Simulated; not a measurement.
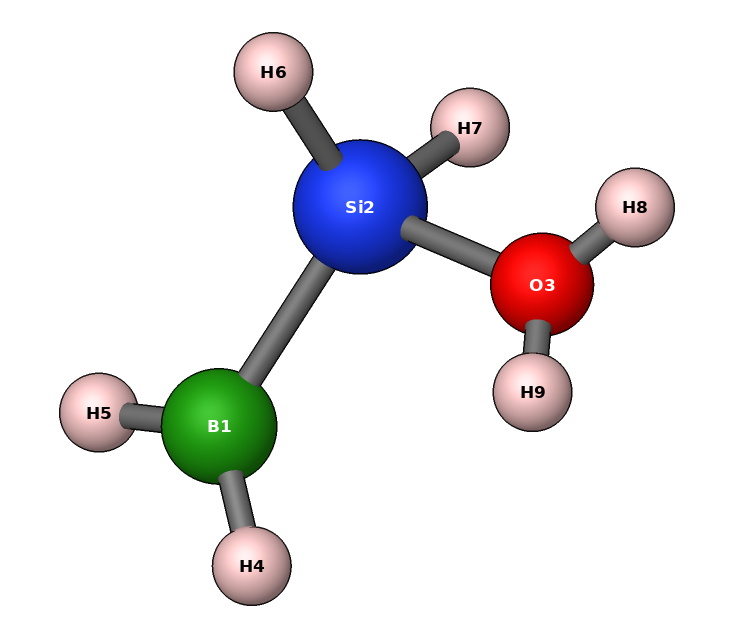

The questions are on Mulliken charges. State: charge +1, singlet. The geometry was computed by an optimisation with PBE0-D4/def2-TZVP. No frequency run is at hand to confirm it as a minimum. Properties computed with RKS PBE0-D4/def2-TZVP.

List the Mulliken charges.

```tsv
atom	value (e)
B1	−0.04
Si2	0.29
O3	−0.45
H4	0.09
H5	0.11
H6	0.08
H7	0.08
H8	0.42
H9	0.42
```

Mulliken values depend strongly on the basis set and can even reverse the polarity of a bond.

Run time: the PBE0-D4/def2-TZVP run behind this (9 atoms in its input) took 28 s (wall time) on 2 threads of Arm Neoverse V2. The host was shared with other jobs. The program was a development build.
